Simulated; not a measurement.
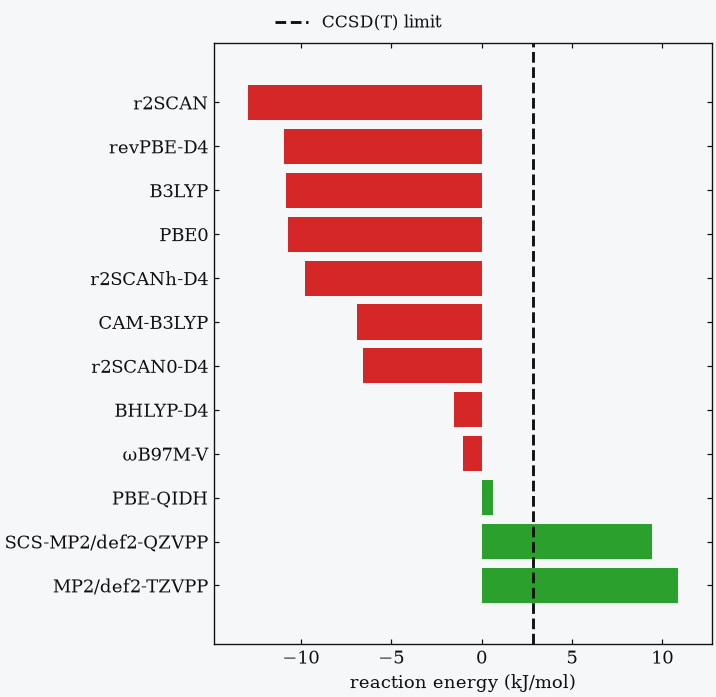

Electronic reaction energy of CH₇B₂FSi (BCB[SiH2]F) + BH₃ (B) → B₂SiH₅F (BB[SiH2]F) + CH₅B (BC) (SMILES in brackets) at several levels (functionals in def2-TZVPP unless a basis is named), isolated molecules at PBE0-D4 triple-zeta geometries, minima by their frequencies, no zero-point or thermal terms. The line is frozen-core CCSD(T) at the basis limit (MP2 extrapolated from triple and quadruple zeta, plus CCSD(T) less MP2 in a smaller set). PBE-QIDH holds a correlation term that converges slowly with the basis, so part of the distance to the limit is basis error. No dispersion term is added to r2SCAN, B3LYP, PBE0, CAM-B3LYP and PBE-QIDH. The distance of SCS-MP2/def2-QZVPP and MP2/def2-TZVPP to the limit includes basis error.

### Which level comes closest to the line (CCSD(T) limit), and which misses most?

Closest PBE-QIDH (0.7 kJ/mol), against 2.9 kJ/mol; farthest r2SCAN (−12.9 kJ/mol).

### What do zero-point energy and temperature add?

Zero-point change 3.5 kJ/mol; at 298.15 K and 1 bar the CCSD(T) limit plus thermal terms gives an enthalpy of reaction of 5.2 and a free energy of −1.0 kJ/mol (harmonic PBE0-D4 modes, ideal gas).

Known limits of this run: one conformer of each flexible molecule.
